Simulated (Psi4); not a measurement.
# HF/def2-TZVPPD run of KOH (SMILES [OH][K])

What is the vertical electron affinity of KOH at HF/def2-TZVPPD? 

The results are computed with Psi4 1.11.

### 1 The structure to begin with

KOH has 3 atoms, charge 0, and is taken as a singlet. As SMILES, `[OH][K]`. The coordinates come from a PBE0-D4/def2-TZVP relaxation.

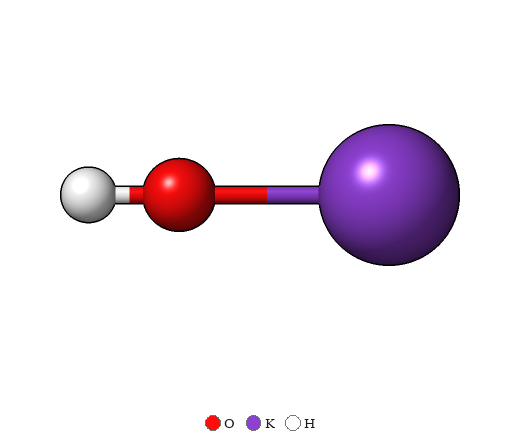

Viewed from a chosen angle; oxygen red, potassium purple, hydrogen white.

### 2 Energy and gradient at HF/def2-TZVPPD

calc.dat reads:

```
memory 1600 mb

molecule {
  O     -0.368800     0.046800    -0.196900
  K      1.559600    -0.315600     0.819400
  H     -1.201800     0.204000    -0.635700
  symmetry c1
}

set {
  basis         def2-TZVPPD
  puream        true
  e_convergence 1e-09
  d_convergence 1e-08
  scf_type      pk
}

energy_value, wavefunction = gradient("scf", return_wfn=True)
oeprop(wavefunction, "LOWDIN_CHARGES", "WIBERG_LOWDIN_INDICES", "DIPOLE", title="SCF")
```

Run with:

```sh
psi4 -n 1 calc.dat calc.out
```

calc.out:

```text
Psi4 1.11 release

gradient() will perform analytic gradient computation.

   => Loading Basis Set <=

    Name: DEF2-TZVPPD
    Role: ORBITAL
    Keyword: BASIS

         ---------------------------------------------------------
                                   SCF
                              RHF Reference
                        1 Threads,   1525 MiB Core
         ---------------------------------------------------------

  ==> Geometry <==

    Molecular point group: c1
    Full point group: C1

    Geometry (in Angstrom), charge = 0, multiplicity = 1:

       Center              X                  Y                   Z               Mass
    ------------   -----------------  -----------------  -----------------  -----------------
         O           -1.499114657981     0.258406629767    -0.000000000000    15.994914619570
         K            0.678502316504    -0.116973607374     0.000000000000    38.963706486400
         H           -2.439663704123     0.421237129984    -0.000000000000     1.007825032230

  Running in c1 symmetry.

  Rotational constants: A = 40145421.82270  B =      0.27339  C =      0.27339 [cm^-1]
  Rotational constants: A = 1203529468567.49731  B =   8195.93300  C =   8195.93294 [MHz]
  Nuclear repulsion =   44.012772891835006

  Charge       = 0
  Multiplicity = 1
  Electrons    = 28
  Nalpha       = 14
  Nbeta        = 14

  ==> Algorithm <==

  SCF Algorithm Type is PK.
  DIIS enabled.
  MOM disabled.
  Fractional occupation disabled.
  Guess Type is SAD.
  Energy threshold   = 1.00e-09
  Density threshold  = 1.00e-08
  Integral threshold = 1.00e-12

  ==> Primary Basis <==

  Basis Set: DEF2-TZVPPD
    Blend: DEF2-TZVPPD
    Number of shells: 35
    Number of basis functions: 93
    Number of Cartesian functions: 103
    Spherical Harmonics?: true
    Max angular momentum: 3

  ==> Integral Setup <==

  Using in-core PK algorithm.
   Calculation information:
      Number of atoms:                   3
      Number of AO shells:              35
      Number of primitives:             64
      Number of atomic orbitals:       103
      Number of basis functions:        93

      Integral cutoff                 1.00e-12
      Number of threads:                 1

  Performing in-core PK
  Using 19110012 doubles for integral storage.
  We computed 188668 shell quartets total.
  Whereas there are 198765 unique shell quartets.

  ==> DiskJK: Disk-Based J/K Matrices <==

    J tasked:                  Yes
    K tasked:                  Yes
    wK tasked:                  No
    Memory [MiB]:             1144
    Schwarz Cutoff:          1E-12

  Minimum eigenvalue in the overlap matrix is 3.1746038695E-04.
  Reciprocal condition number of the overlap matrix is 5.3400136146E-05.
    Using symmetric orthogonalization.

  ==> Pre-Iterations <==

  SCF Guess: Superposition of Atomic Densities via on-the-fly atomic UHF (no occupation information).

   -------------------------
    Irrep   Nso     Nmo
   -------------------------
     A         93      93
   -------------------------
    Total      93      93
   -------------------------

  ==> Iterations <==

                        Total Energy        Delta E     RMS |[F,P]|

   @RHF iter SAD:  -673.77566582956695   -6.73776e+02   0.00000e+00
   @RHF iter   1:  -674.44491852359397   -6.69253e-01   7.47853e-03 DIIS/ADIIS
   @RHF iter   2:  -674.49094298483578   -4.60245e-02   6.88324e-03 DIIS/ADIIS
   @RHF iter   3:  -674.64090776385558   -1.49965e-01   2.77175e-04 DIIS/ADIIS
   @RHF iter   4:  -674.64133388587948   -4.26122e-04   6.68395e-05 DIIS
   @RHF iter   5:  -674.64136232447618   -2.84386e-05   1.47423e-05 DIIS
   @RHF iter   6:  -674.64136449609725   -2.17162e-06   4.24535e-06 DIIS
   @RHF iter   7:  -674.64136469251798   -1.96421e-07   9.74545e-07 DIIS
   @RHF iter   8:  -674.64136470572441   -1.32064e-08   2.68732e-07 DIIS
   @RHF iter   9:  -674.64136470677795   -1.05354e-09   5.36703e-08 DIIS
   @RHF iter  10:  -674.64136470681115   -3.31966e-11   1.02589e-08 DIIS
   @RHF iter  11:  -674.64136470681262   -1.47793e-12   2.96073e-09 DIIS
  Energy and wave function converged.

  ==> Post-Iterations <==

    Orbital Energies [Eh]
    ---------------------

    Doubly Occupied:

       1A   -133.490259     2A    -20.380319     3A    -14.445790
       4A    -11.475759     5A    -11.475759     6A    -11.475384
       7A     -1.706356     8A     -1.124005     9A     -0.916966
      10A     -0.916966    11A     -0.907176    12A     -0.473925
      13A     -0.325195    14A     -0.325195

    Virtual:

      15A     -0.001729    16A      0.027307    17A      0.027307
      18A      0.040103    19A      0.083807    20A      0.115581
      21A      0.115581    22A      0.120444    23A      0.146704
      24A      0.146704    25A      0.154014    26A      0.189584
      27A      0.189585    28A      0.202220    29A      0.209941
      30A      0.209941    31A      0.352984    32A      0.363962
      33A      0.416727    34A      0.416727    35A      0.422638
      36A      0.422639    37A      0.443368    38A      0.444883
      39A      0.444883    40A      0.528571    41A      0.584447
      42A      0.584447    43A      0.659854    44A      0.693915
      45A      0.693915    46A      0.892117    47A      0.943000
      48A      0.943000    49A      1.015618    50A      1.015618
      51A      1.041397    52A      1.144589    53A      1.298814
      54A      1.424558    55A      1.424558    56A      1.435608
      57A      1.435608    58A      1.518734    59A      1.518734
      60A      1.541547    61A      1.651374    62A      1.918719
      63A      2.127240    64A      2.127240    65A      2.281016
      66A      2.281016    67A      2.600433    68A      3.250803
      69A      3.312097    70A      3.312097    71A      3.671631
      72A      3.671631    73A      3.684522    74A      3.917353
      75A      4.341508    76A      4.341508    77A      4.505186
      78A      4.505186    79A      4.833737    80A      5.596351
      81A      5.761867    82A      5.761867    83A      6.029729
      84A      6.029729    85A      7.080355    86A      7.080355
      87A      7.148525    88A      7.148525    89A      7.288074
      90A      7.288074    91A      7.842520    92A      8.246136
      93A     45.379015

    Final Occupation by Irrep:
              A
    DOCC [    14 ]
    NA   [    14 ]
    NB   [    14 ]

  @RHF Final Energy:  -674.64136470681262

   => Energetics <=

    Nuclear Repulsion Energy =             44.0127728918350059
    One-Electron Energy =               -1018.4301690247477836
    Two-Electron Energy =                 299.7760314261001895
    Total Energy =                       -674.6413647068126238

Computation Completed

Properties will be evaluated at   0.000000,   0.000000,   0.000000 [a0]

Properties computed using the SCF density matrix

 Multipole Moments:

 ------------------------------------------------------------------------------------
     Multipole            Electronic (a.u.)      Nuclear  (a.u.)        Total (a.u.)
 ------------------------------------------------------------------------------------

 L = 1.  Multiply by 2.5417464519 to convert [e a0] to [Debye]
 Dipole X            :          5.8432297           -2.9121378            2.9310919
 Dipole Y            :         -1.0075509            0.5026513           -0.5048996
 Dipole Z            :          0.0000000           -0.0000000            0.0000000
 Magnitude           :                                                    2.9742602

 ------------------------------------------------------------------------------------

	total time  =          2 seconds =       0.03 minutes

         ------------------------------------------------------------
                                   SCF GRAD
         ------------------------------------------------------------

  ==> Geometry <==

    Molecular point group: c1
    Full point group: C1

    Geometry (in Angstrom), charge = 0, multiplicity = 1:

       Center              X                  Y                   Z               Mass
    ------------   -----------------  -----------------  -----------------  -----------------
         O           -1.499114657981     0.258406629767    -0.000000000000    15.994914619570
         K            0.678502316504    -0.116973607374     0.000000000000    38.963706486400
         H           -2.439663704123     0.421237129984    -0.000000000000     1.007825032230

  Nuclear repulsion =   44.012772891835006

  ==> Basis Set <==

  Basis Set: DEF2-TZVPPD
    Blend: DEF2-TZVPPD
    Number of shells: 35
    Number of basis functions: 93
    Number of Cartesian functions: 103
    Spherical Harmonics?: true
    Max angular momentum: 3

  ==> DirectJKGrad: Integral-Direct SCF Gradients <==

    Gradient:                    1
    J tasked:                  Yes
    K tasked:                  Yes
    wK tasked:                  No
    Integrals threads:           1
    Schwarz Cutoff:          1E-12

  -Total Gradient:
     Atom            X                  Y                   Z
    ------   -----------------  -----------------  -----------------
       1        0.030660920826    -0.005312101482    -0.000000002433
       2       -0.008671127654     0.001497884667     0.000000000144
       3       -0.021989793162     0.003814216816     0.000000002289

	total time  =          4 seconds =       0.07 minutes

Properties will be evaluated at   0.000000,   0.000000,   0.000000 [a0]

Properties computed using the SCF density matrix

 Multipole Moments:

 ------------------------------------------------------------------------------------
     Multipole            Electronic (a.u.)      Nuclear  (a.u.)        Total (a.u.)
 ------------------------------------------------------------------------------------

 L = 1.  Multiply by 2.5417464519 to convert [e a0] to [Debye]
 Dipole X            :          5.8432297           -2.9121378            2.9310919
 Dipole Y            :         -1.0075509            0.5026513           -0.5048996
 Dipole Z            :          0.0000000           -0.0000000            0.0000000
 Magnitude           :                                                    2.9742602

 ------------------------------------------------------------------------------------
  Lowdin Charges: (a.u.)
   Center  Symbol    Alpha    Beta     Spin     Total
       1     O     4.25566  4.25566  0.00000 -0.51133
       2     K     9.02967  9.02967  0.00000  0.94067
       3     H     0.71467  0.71467  0.00000 -0.42934

  Total alpha = 14.00000, Total beta = 14.00000, Total charge = -0.00000

  Wiberg Bond Indices using Orthogonal Lowdin Orbitals:

  Irrep: 1 Size: 3 x 3

                 1                   2                   3

    1     0.00000000000000     0.94017152206603     2.02276428478254
    2     0.94017152206603     0.00000000000000     0.09112785223044
    3     2.02276428478254     0.09112785223044     0.00000000000000

  Atomic Valences:

 #  #
 Irrep: 1
      1:    2.962935806848568
      2:    1.031299374296466
      3:    2.113892137012978

    Psi4 run time: 0:00:06.06
```

Wall time 7.5 s (1 thread of Intel Xeon Platinum 8259CL at 2.50GHz (Skylake/Cascade Lake), shared host); peak memory 0.36 GiB.

[end of part 1 of 2]
